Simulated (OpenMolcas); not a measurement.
## SiO2: excited-state calculation (part 1 of 3)

- system: SiO2, SMILES O=[Si]=O
- method: CASSCF/ANO-XS-VDZ, DKH2 (OpenMolcas 26.06)

The geometry comes from this level: PBE0-D4/def2-TZVP.

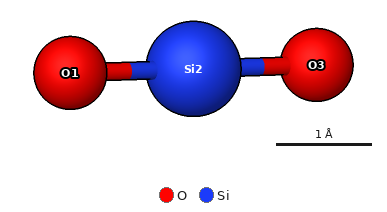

Figure 1. The input geometry (ball-and-stick view, seen at a tilt; atoms are numbered from 1 in the order of the input).

Input file
```
>>> EXPORT MOLCAS_PRINT=2

&gateway
 coord=mol.xyz
 basis=ANO-XS-VDZ
 group=NoSym
 ricd

&seward
 relativistic=R02E00

&rasscf
 fileorb=$CurrDir/step2.RasOrb
 spin=1
 nactel=8 0 0
 inactive=11
 ras2=8
 ciroot=4 4 1
 orblisting=NoCore

&rassi
 nrofjobiphs=1 all
```

File mol.xyz
```
3

O      0.697730     1.229600     0.518760
Si    -0.000010     0.000000     0.000000
O     -0.697730    -1.229610    -0.518760
```

Machine: 1 thread of Arm Neoverse V1, 24 GiB of memory available, shared host.

Launch command:
```bash
export MOLCAS_MEM=1860
pymolcas step8.input > step8.log
```

The program's output
```
--- Start Module: gateway ---

                                              &GATEWAY

                       available to each process: 1.9 GB of memory, 1 thread

++    Symmetry information:
      ---------------------

                    Character Table for C1

                             E
                    a        1  x, y, xy, Rz, z, xz, Ry, yz, Rx, I
--

++    Basis set information:
      ----------------------

      Basis set label: O.ANO-XS...3S2P.

      Electronic valence basis set:
      ------------------
      Associated Effective Charge   8.000000 au
      Associated Actual Charge      8.000000 au
      Nuclear Model: Finite nucleus - Gaussian distribution
        Gaussian exponent, Xi/bohr**(-2):  5.86314E+08

      Shell  nPrim  nBasis  Cartesian Spherical Contaminant
         s       8       3        X
         p       4       2        X

      Basis set label: SI.ANO-XS...4S3P.

      Electronic valence basis set:
      ------------------
      Associated Effective Charge  14.000000 au
      Associated Actual Charge     14.000000 au
      Nuclear Model: Finite nucleus - Gaussian distribution
        Gaussian exponent, Xi/bohr**(-2):  4.34677E+08

      Shell  nPrim  nBasis  Cartesian Spherical Contaminant
         s      11       4        X
         p       7       3        X

      Basis set label: O.ANO-XS...3S2P.

      Electronic valence basis set:
      ------------------
      Associated Effective Charge   8.000000 au
      Associated Actual Charge      8.000000 au
      Nuclear Model: Finite nucleus - Gaussian distribution
        Gaussian exponent, Xi/bohr**(-2):  5.86314E+08

      Shell  nPrim  nBasis  Cartesian Spherical Contaminant
         s       8       3        X
         p       4       2        X
--

++    Molecular structure info:
      -------------------------

                    ************************************************
                    **** Cartesian Coordinates / bohr, angstrom ****
                    ************************************************

     Center  Label                x              y              z                     x              y              z
        1      O1               1.318519       2.323607       0.980314              0.697730       1.229600       0.518760
        2      SI2             -0.000019       0.000000       0.000000             -0.000010       0.000000       0.000000
        3      O3              -1.318519      -2.323626      -0.980314             -0.697730      -1.229610      -0.518760

                    ***************************************
                    *    InterNuclear Distances / bohr    *
                    ***************************************

               1 O1            2 SI2           3 O3
    1 O1       0.000000
    2 SI2      2.845823        0.000000
    3 O3       5.691644        2.845821        0.000000

                    *******************************************
                    *    InterNuclear Distances / angstrom    *
                    *******************************************

               1 O1            2 SI2           3 O3
    1 O1       0.000000
    2 SI2      1.505945        0.000000
    3 O3       3.011888        1.505944        0.000000

                    **************************************
                    *    Valence Bond Angles / degree    *
                    **************************************
                          Atom centers                 Phi
                      1 O1       2 SI2      3 O3       180.00
--

            Nuclear Potential Energy             89.95643893 au

--- Stop Module: gateway /rc=_RC_ALL_IS_WELL_ ---

--- Start Module: seward ---

                                              &SEWARD

                       available to each process: 1.9 GB of memory, 1 thread

               SEWARD will generate:
                  Multipole Moment integrals up to order  2
                  Kinetic Energy integrals
                  Nuclear Attraction integrals (finite nuclei - Gaussian type)
                  One-Electron Hamiltonian integrals
                  Velocity integrals
                  Relativistic Douglas-Kroll-Hess integrals:
                    - Parametrization         : EXP
                    - DKH order of Hamiltonian: 2
                    - DKH order of Properties : 0
                         - multipole moment operators
                         - electric potential operators
                         - contact operators
                  Orbital angular momentum around ( -0.0000  -0.0000   0.0000 )
                  Velocity quadrupole around ( -0.0000  -0.0000   0.0000 )
                  RI decomposed two-electron repulsion integrals stored Cholesky style
                   - acCD auxiliary basis
                   - CD Threshold:   1.00E-04

                   Integrals are discarded if absolute value <: 1.00E-14
                   Integral cutoff threshold is set to       <: 1.00E-16

            Nuclear Potential Energy             89.95643893 au

      Basis set specifications :
      Symmetry species         a
      Basis functions           31

--- Stop Module: seward /rc=_RC_ALL_IS_WELL_ ---

--- Start Module: rasscf ---

                                              &RASSCF

                       available to each process: 1.9 GB of memory, 1 thread

      Header of the ONEINT file:
      --------------------------

      OrdInt status: non-squared

      Cartesian coordinates in angstrom:
      -----------------------------------------------------
      No.  Label        X            Y            Z
      -----------------------------------------------------
       1   O1         0.69773000   1.22960000   0.51876000
       2   SI2       -0.00001000   0.00000000   0.00000000
       3   O3        -0.69773000  -1.22961000  -0.51876000
      -----------------------------------------------------
      Nuclear repulsion energy =   89.95643893

++    Wave function specifications:
      -----------------------------

      Number of closed shell electrons          22
      Number of electrons in active shells       8
      Max number of holes in RAS1 space          0
      Max nr of electrons in RAS3 space          0
      Number of inactive orbitals               11
      Number of active orbitals                  8
      Number of secondary orbitals              12
      Spin quantum number                      0.0
      State symmetry                             1
--

++    Orbital specifications:
      -----------------------

      Symmetry species                           1
                                                 a
      Frozen orbitals                            0
      Inactive orbitals                         11
      Active orbitals                            8
      RAS1 orbitals                              0
      RAS2 orbitals                              8
      RAS3 orbitals                              0
      Secondary orbitals                        12
      Deleted orbitals                           0
      Number of basis functions                 31
--

++    CI expansion specifications:
      ----------------------------

      Number of CSFs                          1764
      Number of spin combinations             2485
      Number of determinants                  4900
      Number of root(s) required                 4
      Root chosen for geometry opt.              4
      CI roots used                              1     2     3     4
      weights                                0.250 0.250 0.250 0.250
      highest root included in the CI            4
      max. size of the explicit Hamiltonian    200
--

++    Optimization specifications:
      ----------------------------

      RASSCF algorithm: LK RI/DF
      Maximum number of macro iterations       200
      Maximum number of SX iterations          100
      Threshold for RASSCF energy            1.000E-08
      Threshold for max MO rotation          1.000E-01
      Threshold for max BLB element          1.000E-04
      Level shift parameter                  5.000E-01
      Make Quasi-Newton update
--

      The MO-coefficients are taken from the file:
      step2.RasOrb
      Title: RASSCF average (pseudo-natural) orbitals

      Total molecular charge    0.00

      ************************************************************************************************************************
      *                                            Wave function control section                                             *
      ************************************************************************************************************************

                                         RASSCF iterations: Energy and convergence statistics
                                         ----------------------------------------------------

          iter iter root      energy       change     param      element    value   shift minimum  type update hh:mm:ss
 Nr of preliminary CI iterations:   5
        1   1    6    0  -439.15379667    0.00E+00  -2.45E-04   12  28 1 -1.78E-04*  0.23   0.00    SX    NO    0:00:00
        2   1    5    0  -439.15379675   -7.49E-08* -1.03E-04   13  23 1 -5.17E-05   0.23   0.00    SX    NO    0:00:00
        3   1    5    0  -439.15379676   -1.08E-08*  6.30E-05   11  17 1 -2.38E-05   0.23   0.00    SX    NO    0:00:00
        4   7    5    0  -439.15380156   -4.80E-06*  1.81E-04   12  28 1  1.37E-04*  0.23   0.00    SX    NO    0:00:00
        5   1    5    0  -439.15380159   -3.42E-08*  1.16E-04   13  23 1  3.54E-05   0.23   1.28    QN   YES    0:00:00
        6   5    5    0  -439.15380160   -1.15E-08*  1.21E-04   14  24 1 -1.75E-05   0.23   1.07    QN   YES    0:00:00
        7   3    5    0  -439.15380161   -2.03E-09   3.65E-05   12  28 1 -1.85E-05   0.23   0.78    QN   YES    0:00:00
      Convergence after  7 iterations
        8   1    5    0  -439.15380161   -9.27E-10   3.65E-05   11  24 1 -9.96E-06   0.23   0.78    QN   YES    0:00:00

      ************************************************************************************************************************
                                                      Wave function printout:
                       occupation of active orbitals, and spin coupling of open shells (u,d: Spin up or down)
      ************************************************************************************************************************

      Note: transformation to natural orbitals
      has been made, which may change the order of the CSFs.

      printout of CI-coefficients larger than  0.05 for root  1
      energy=    -439.291938
      conf/sym  11111111     Coeff  Weight
             1  22220000  -0.95500 0.91203
             4  222u00d0  -0.05796 0.00336
             7  22u20d00  -0.07091 0.00503
            10  2u22d000  -0.05320 0.00283
            16  u22200d0  -0.05974 0.00357
            23  22200020   0.10008 0.01002
            32  22ud0ud0   0.05030 0.00253
            60  22020200   0.08491 0.00721
            69  2ud2ud00   0.06782 0.00460
            88  20222000   0.06341 0.00402
           113  02220020   0.06054 0.00366
           120  22uu0dd0  -0.05949 0.00354
           125  2u2ud0d0  -0.08016 0.00643
           136  2uu2dd00  -0.05642 0.00318

      printout of CI-coefficients larger than  0.05 for root  2
      energy=    -439.166921
      conf/sym  11111111     Coeff  Weight
             2  222ud000  -0.92110 0.84843
            14  u222d000  -0.06186 0.00383
            21  2220u0d0  -0.14084 0.01984
            51  u22du0d0   0.17716 0.03139
            79  u2d2ud00   0.05790 0.00335
            98  ud222000   0.10984 0.01206
           118  22uudd00  -0.05506 0.00303
           131  u22ud0d0  -0.14249 0.02030
           142  u2u2dd00  -0.06392 0.00409
           215  220ud200   0.08007 0.00641
           257  u2dudud0   0.05415 0.00293
           320  022ud020   0.11389 0.01297

      printout of CI-coefficients larger than  0.05 for root  3
      energy=    -439.096628
      conf/sym  11111111     Coeff  Weight
             6  22u2d000  -0.95320 0.90858
            59  2202ud00   0.12710 0.01615
            68  2ud22000   0.11211 0.01257
            81  u2d2u0d0   0.08112 0.00658
           119  22uud0d0  -0.11761 0.01383
           160  22u0d020  -0.10934 0.01195
           480  02u2d020   0.06401 0.00410

      printout of CI-coefficients larger than  0.05 for root  4
      energy=    -439.059719
      conf/sym  11111111     Coeff  Weight
            14  u222d000   0.91403 0.83545
            21  2220u0d0  -0.21379 0.04571
            29  22udud00  -0.08393 0.00705
            38  2u2d2000  -0.22039 0.04857
           118  22uudd00  -0.07866 0.00619
           200  u220d020   0.10945 0.01198
           376  uu2d20d0   0.05108 0.00261
           415  u202d200   0.07450 0.00555

      Natural orbitals and occupation numbers for root  1
      sym 1:   1.979986   1.951162   1.955764   1.953792   0.049460   0.043712   0.062634   0.003491

      Natural orbitals and occupation numbers for root  2
      sym 1:   1.877747   1.964231   1.956148   1.018423   1.016550   0.044174   0.105860   0.016867

      Natural orbitals and occupation numbers for root  3
      sym 1:   1.980852   1.980771   0.992979   1.951857   1.002808   0.008818   0.066607   0.015307

      Natural orbitals and occupation numbers for root  4
      sym 1:   1.116044   1.925528   1.952972   1.799406   1.052470   0.047707   0.089436   0.016437

      ************************************************************************************************************************
      *                                                    Final results                                                     *
      ************************************************************************************************************************

++    Final optimization conditions:
      ------------------------------
```

Run time: the OpenMolcas run behind this (3 atoms in its input) needed 4.2 s on one thread of Arm Neoverse V1. The machine was shared, so the time is rough.
